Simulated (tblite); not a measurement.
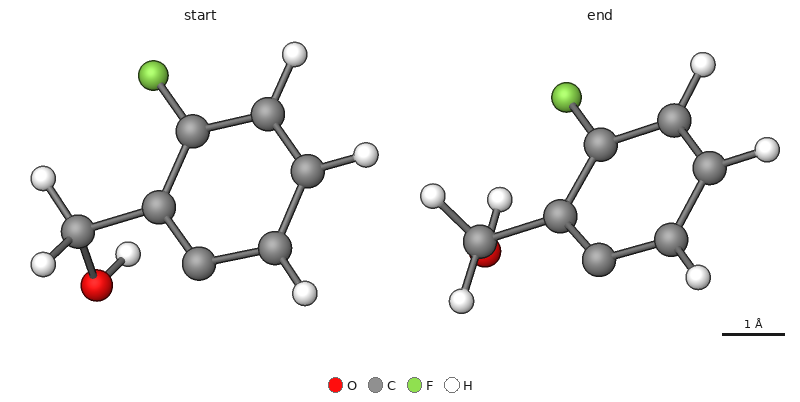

The structure of C₇H₆FO (multiplicity 2) before (left) and after (right) a relaxation, at one scale.

A ball-and-stick model, seen at a tilt.

Theory: GFN2-xTB geometry optimisation, gas phase (tblite 0.8.0). 

Question: Summarise the run.

Answer: Over 106 geometry steps the energy falls by 26.2 kJ/mol. The largest move after the best rigid fit is that of an H atom, 1.00 Å. Largest moves by element: H 1.00 Å, O 0.68 Å, F 0.52 Å, C 0.29 Å. Some distances before and after: H–O 0.999 → 0.965 Å, C–C 1.393 → 1.362 Å, C–C 1.488 → 1.514 Å, C–C 1.376 → 1.398 Å. Bond angles that change, for instance: O–C–C 104.9° → 113.5°, C–C–C 117.5° → 124.0°, C–C–C 120.5° → 114.7°. Among other motions, torsion angles change about C–C by about 45°.

Cost: the GFN2-xTB geometry optimisation behind this (15 atoms in its input) needed 0.61 s (wall time) on one thread of Arm Neoverse V1, with a peak memory of 0.18 GiB. The host was shared, so the time is rough.
